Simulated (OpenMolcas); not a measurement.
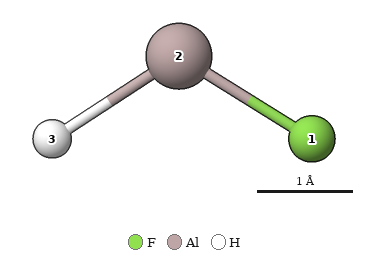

Figure 1. The structure as given in the input (ball-and-stick view, seen at a tilt; atoms are numbered from 1 in the order of the input). Sticks mark near contacts.

Run report: AlHF (charge +1), excited-state calculation (part 1 of 2)

AlHF, charge +1, computed with MC-PDFT (trevPBE)/ANO-XS-VDZP (OpenMolcas 26.06).

The geometry is that of the parent species in another charge or spin state. The geometry comes from this level: PBE0-D4/def2-TZVP.

The input:
```
&GATEWAY
COORD
3
angstrom
F        0.907100       0.893200       0.585600
Al      -0.432500       0.318000      -0.199500
H       -0.485400      -1.276100      -0.399300
BASIS = ANO-XS-VDZP
GROUP = NoSym
&SEWARD
&RASSCF
FILEORB = $CurrDir/step2.RasOrb
SPIN = 1
NACTEL = 2 0 0
INACTIVE = 10
RAS2 = 3
CIROOT = 4 4 1
ORBLISTING = Nothing
&MCPDFT
KSDFT = T:revPBE
```

Machine: 1 thread of Arm Neoverse V1, 24 GiB of memory available, shared host.

Command:
```bash
export MOLCAS_MEM=1860
pymolcas step6.input > step6.log
```

What the program printed:
```
--- Start Module: gateway ---

                                              &GATEWAY

                       available to each process: 1.9 GB of memory, 1 thread

++    Symmetry information:
      ---------------------

                    Character Table for C1

                             E
                    a        1  x, y, xy, Rz, z, xz, Ry, yz, Rx, I
--

++    Basis set information:
      ----------------------

      Basis set label: F.ANO-XS...3S2P1D.

      Electronic valence basis set:
      ------------------
      Associated Effective Charge   9.000000 au
      Associated Actual Charge      9.000000 au
      Nuclear Model: Finite nucleus - Gaussian distribution
        Gaussian exponent, Xi/bohr**(-2):  5.35469E+08

      Shell  nPrim  nBasis  Cartesian Spherical Contaminant
         s       8       3        X
         p       4       2        X
         d       1       1                 X

      Basis set label: AL.ANO-XS...4S3P1D.

      Electronic valence basis set:
      ------------------
      Associated Effective Charge  13.000000 au
      Associated Actual Charge     13.000000 au
      Nuclear Model: Finite nucleus - Gaussian distribution
        Gaussian exponent, Xi/bohr**(-2):  4.43360E+08

      Shell  nPrim  nBasis  Cartesian Spherical Contaminant
         s      11       4        X
         p       7       3        X
         d       1       1                 X

      Basis set label: H.ANO-XS...2S1P.

      Electronic valence basis set:
      ------------------
      Associated Effective Charge   1.000000 au
      Associated Actual Charge      1.000000 au
      Nuclear Model: Finite nucleus - Gaussian distribution
        Gaussian exponent, Xi/bohr**(-2):  2.12482E+09

      Shell  nPrim  nBasis  Cartesian Spherical Contaminant
         s       4       2        X
         p       1       1        X
--

++    Molecular structure info:
      -------------------------

                    ************************************************
                    **** Cartesian Coordinates / bohr, angstrom ****
                    ************************************************

     Center  Label                x              y              z                     x              y              z
        1      F1               1.714171       1.687903       1.106624              0.907100       0.893200       0.585600
        2      AL2             -0.817307       0.600933      -0.377000             -0.432500       0.318000      -0.199500
        3      H3              -0.917273      -2.411480      -0.754568             -0.485400      -1.276100      -0.399300

                    ***************************************
                    *    InterNuclear Distances / bohr    *
                    ***************************************

               1 F1            2 AL2           3 H3
    1 F1       0.000000
    2 AL2      3.129061        0.000000
    3 H3       5.214736        3.037627        0.000000

                    *******************************************
                    *    InterNuclear Distances / angstrom    *
                    *******************************************

               1 F1            2 AL2           3 H3
    1 F1       0.000000
    2 AL2      1.655828        0.000000
    3 H3       2.759519        1.607443        0.000000
--

            Nuclear Potential Energy             43.39694648 au

--- Stop Module: gateway /rc=_RC_ALL_IS_WELL_ ---

--- Start Module: seward ---

                                              &SEWARD

                       available to each process: 1.9 GB of memory, 1 thread

               SEWARD will generate:
                  Multipole Moment integrals up to order  2
                  Kinetic Energy integrals
                  Nuclear Attraction integrals (finite nuclei - Gaussian type)
                  One-Electron Hamiltonian integrals
                  Velocity integrals
                  Orbital angular momentum around (  0.2041   0.9758   0.2148 )
                  Velocity quadrupole around (  0.2041   0.9758   0.2148 )
                  Two-Electron Repulsion integrals

                   Integrals are discarded if absolute value <: 1.00E-14
                   Integral cutoff threshold is set to       <: 1.00E-16

            Nuclear Potential Energy             43.39694648 au

      Basis set specifications :
      Symmetry species         a
      Basis functions           37

--- Stop Module: seward /rc=_RC_ALL_IS_WELL_ ---

--- Start Module: rasscf ---

                                              &RASSCF

                       available to each process: 1.9 GB of memory, 1 thread

      Header of the ONEINT file:
      --------------------------

      OrdInt status: non-squared

      Cartesian coordinates in angstrom:
      -----------------------------------------------------
      No.  Label        X            Y            Z
      -----------------------------------------------------
       1   F1         0.90710000   0.89320000   0.58560000
       2   AL2       -0.43250000   0.31800000  -0.19950000
       3   H3        -0.48540000  -1.27610000  -0.39930000
      -----------------------------------------------------
      Nuclear repulsion energy =   43.39694648

++    Wave function specifications:
      -----------------------------

      Number of closed shell electrons          20
      Number of electrons in active shells       2
      Max number of holes in RAS1 space          0
      Max nr of electrons in RAS3 space          0
      Number of inactive orbitals               10
      Number of active orbitals                  3
      Number of secondary orbitals              24
      Spin quantum number                      0.0
      State symmetry                             1
--

++    Orbital specifications:
      -----------------------

      Symmetry species                           1
                                                 a
      Frozen orbitals                            0
      Inactive orbitals                         10
      Active orbitals                            3
      RAS1 orbitals                              0
      RAS2 orbitals                              3
      RAS3 orbitals                              0
      Secondary orbitals                        24
      Deleted orbitals                           0
      Number of basis functions                 37
--

++    CI expansion specifications:
      ----------------------------

      Number of CSFs                             6
      Number of spin combinations                6
      Number of determinants                     9
      Number of root(s) required                 4
      Root chosen for geometry opt.              4
      CI roots used                              1     2     3     4
      weights                                0.250 0.250 0.250 0.250
      highest root included in the CI            4
      max. size of the explicit Hamiltonian      6
--

++    Optimization specifications:
      ----------------------------

      RASSCF algorithm: Conventional
      Maximum number of macro iterations       200
      Maximum number of SX iterations          100
      Threshold for RASSCF energy            1.000E-08
      Threshold for max MO rotation          1.000E-01
      Threshold for max BLB element          1.000E-04
      Level shift parameter                  5.000E-01
      Make Quasi-Newton update
--

      The MO-coefficients are taken from the file:
      step2.RasOrb
      Title: RASSCF average (pseudo-natural) orbitals

      Total molecular charge    1.00

      ************************************************************************************************************************
      *                                            Wave function control section                                             *
      ************************************************************************************************************************

                                         RASSCF iterations: Energy and convergence statistics
                                         ----------------------------------------------------

          iter iter root      energy       change     param      element    value   shift minimum  type update hh:mm:ss
 Nr of preliminary CI iterations:   1
        1   1   30    0  -341.13500413    0.00E+00   3.78E-02    8  26 1 -1.70E-01*  0.42   0.00    SX    NO    0:00:00
        2   1   14    0  -341.16767677   -3.27E-02*  3.05E-02   11  27 1 -4.12E-02*  0.35   0.00    SX    NO    0:00:00
        3   1    6    0  -341.17313613   -5.46E-03*  2.32E-02   12  14 1  1.42E-02*  0.35   0.00    SX    NO    0:00:00
        4   1    5    0  -341.17466295   -1.53E-03*  1.79E-02   12  14 1  1.08E-02*  0.34   0.00    SX    NO    0:00:00
        5   1    5    0  -341.17527835   -6.15E-04*  2.51E-02   12  14 1  8.43E-03*  0.34   2.50    LS   YES    0:00:00
        6   1    5    0  -341.17572394   -4.46E-04*  2.07E-02   12  14 1  5.12E-03*  0.34   1.41    QN   YES    0:00:00
        7   1    5    0  -341.17591021   -1.86E-04*  1.64E-02   10  16 1  2.77E-03*  0.34   1.50    QN   YES    0:00:00
        8   1    5    0  -341.17600436   -9.42E-05*  8.00E-03   12  19 1 -1.68E-03*  0.34   1.56    QN   YES    0:00:00
        9   1    5    0  -341.17603923   -3.49E-05*  1.95E-03   12  15 1 -7.54E-04*  0.34   1.31    QN   YES    0:00:00
       10   1    5    0  -341.17604616   -6.93E-06*  1.27E-03   10  16 1 -5.00E-04*  0.34   1.43    QN   YES    0:00:00
       11   1    4    0  -341.17604801   -1.84E-06*  4.80E-04   10  16 1 -2.80E-04*  0.34   1.31    QN   YES    0:00:00
       12   1    4    0  -341.17604831   -3.08E-07*  1.49E-04   10  16 1 -6.09E-05   0.34   1.27    QN   YES    0:00:00
       13   1    4    0  -341.17604835   -3.90E-08*  6.39E-05   12  15 1 -1.89E-05   0.34   1.25    QN   YES    0:00:00
       14   1    3    0  -341.17604836   -5.09E-09  -2.24E-05   10  16 1  1.50E-05   0.34   1.33    QN   YES    0:00:00
      Convergence after 14 iterations
       15   1    3    0  -341.17604836   -8.74E-10  -2.24E-05   10  16 1  6.08E-06   0.34   1.33    QN   YES    0:00:00

      ************************************************************************************************************************
                                                      Wave function printout:
                       occupation of active orbitals, and spin coupling of open shells (u,d: Spin up or down)
      ************************************************************************************************************************

      Note: transformation to natural orbitals
      has been made, which may change the order of the CSFs.

      printout of CI-coefficients larger than  0.05 for root  1
      energy=    -341.488821
      conf/sym  111     Coeff  Weight
             1  200   0.94108 0.88563
             3  u0d   0.33803 0.11426

      printout of CI-coefficients larger than  0.05 for root  2
      energy=    -341.353531
      conf/sym  111     Coeff  Weight
             2  ud0   1.00000 1.00000

      printout of CI-coefficients larger than  0.05 for root  3
      energy=    -341.217602
      conf/sym  111     Coeff  Weight
             1  200  -0.33808 0.11430
             3  u0d   0.94106 0.88560

      printout of CI-coefficients larger than  0.05 for root  4
      energy=    -340.644241
      conf/sym  111     Coeff  Weight
             4  020   0.98218 0.96468
             6  002  -0.18753 0.03517

      Natural orbitals and occupation numbers for root  1
      sym 1:   1.992066   0.000147   0.007788

      Natural orbitals and occupation numbers for root  2
      sym 1:   1.000000   1.000000   0.000000

      Natural orbitals and occupation numbers for root  3
      sym 1:   1.458367   0.000167   0.541466

      Natural orbitals and occupation numbers for root  4
      sym 1:   0.000032   1.929367   0.070602

      ************************************************************************************************************************
      *                                                    Final results                                                     *
      ************************************************************************************************************************

++    Final optimization conditions:
      ------------------------------

      Average CI energy                            -341.17604836
      RASSCF energy for state  4                   -340.64424075
      Super-CI energy                                -0.00000000
      RASSCF energy change                           -0.00000000
      Max change in MO coefficients               3.425E-05
      Max non-diagonal density matrix element    -2.238E-05
      Maximum BLB matrix element                  6.080E-06
      (orbital pair  10,  16 in symmetry   1)
      Norm of electronic gradient            6.066E-01
--

      Final state energy(ies):
      ------------------------

::    RASSCF root number  1 Total energy:   -341.48882052
::    RASSCF root number  2 Total energy:   -341.35353056
::    RASSCF root number  3 Total energy:   -341.21760160
::    RASSCF root number  4 Total energy:   -340.64424075
      Von Neumann Entropy (Root   1) =  0.03789

      Mulliken population analysis for root number:  1
      -----------------------------------------------

++    Molecular charges:
      ------------------

      Mulliken charges per centre
      ---------------------------

                F1      AL2     H3
      Total    9.5506 11.5474  0.9020

      N-E     -0.5506  1.4526  0.0980

      Total electronic charge=   22.000000

      Total            charge=    1.000000
--

      Expectation values of various properties for root number:  1
      -----------------------------------------------------------

++    Molecular properties:
      ---------------------

      Charge (e):
                      =    1.0000
      Dipole Moment (debye):
      Origin of the operator (angstrom)=    0.1080    0.5164    0.1137
                   X= -6.6417E+00               Y= -1.4497E-01               Z= -3.6017E+00           Total=  7.5568E+00
      Center of Charge (angstrom)
                     X=   -1.27476153               Y=    0.48619610               Z=   -0.63620903
      Quadrupole Moment (debye*angstrom):
      Origin of the operator (angstrom)=    0.1080    0.5164    0.1137
                  XX= -1.0157E+01              XY= -1.4151E+00              XZ=  8.6225E-01              YY= -1.2956E+01
                  YZ= -8.6299E-01              ZZ= -1.1663E+01
      In traceless form (debye*angstrom)
                  XX=  2.1524E+00              XY= -2.1226E+00              XZ=  1.2934E+00              YY= -2.0464E+00
                  YZ= -1.2945E+00              ZZ= -1.0595E-01
--

      LoProp population analysis for root number:  1
      -----------------------------------------------

++    LoProp analysis:
      ----------------

++    Static properties:
      ------------------

      LoProp Charges per center

                   F1       AL2      H3
      Nuclear      9.0000  13.0000   1.0000
      Electronic  -9.5297 -11.4592  -1.0111

      Total       -0.5297   1.5408  -0.0111
--

      Natural Bond Order analysis for root number:  1

++    Natural Bond Order analysis
      ---------------------------
      Based on LoProp computed density
      -------------------------------------------------------------------------------------
      Atom A       Atom B       Bond Order
        AL2          H3             0.809
      -------------------------------------------------------------------------------------
      NBO located      1.617 electrons involved in    1 bonds.
      NBO located      0.950 non-bonded electrons on atom F1
      NBO located      1.001 non-bonded electrons on atom F1
      NBO located      1.008 non-bonded electrons on atom F1
      NBO located      0.985 non-bonded electrons on atom AL2
      NBO located      1.000 non-bonded electrons on atom AL2
      NBO located      0.999 non-bonded electrons on atom AL2
      NBO located      0.997 non-bonded electrons on atom AL2
      NBO located      0.996 non-bonded electrons on atom AL2
      The remaining    2.028 electrons are to be considered as diffuse
--

--

      Von Neumann Entropy (Root   2) =  1.00000

      Mulliken population analysis for root number:  2
      -----------------------------------------------

++    Molecular charges:
      ------------------

      Mulliken charges per centre
      ---------------------------

                F1      AL2     H3
      Total    8.8133 12.1951  0.9916

      N-E      0.1867  0.8049  0.0084

      Total electronic charge=   22.000000

      Total            charge=    1.000000
--

      Expectation values of various properties for root number:  2
      -----------------------------------------------------------
```

The OpenMolcas run behind this (3 atoms in its input) took 4.5 s (wall time) on one thread of Arm Neoverse V1. The machine was shared with other jobs.
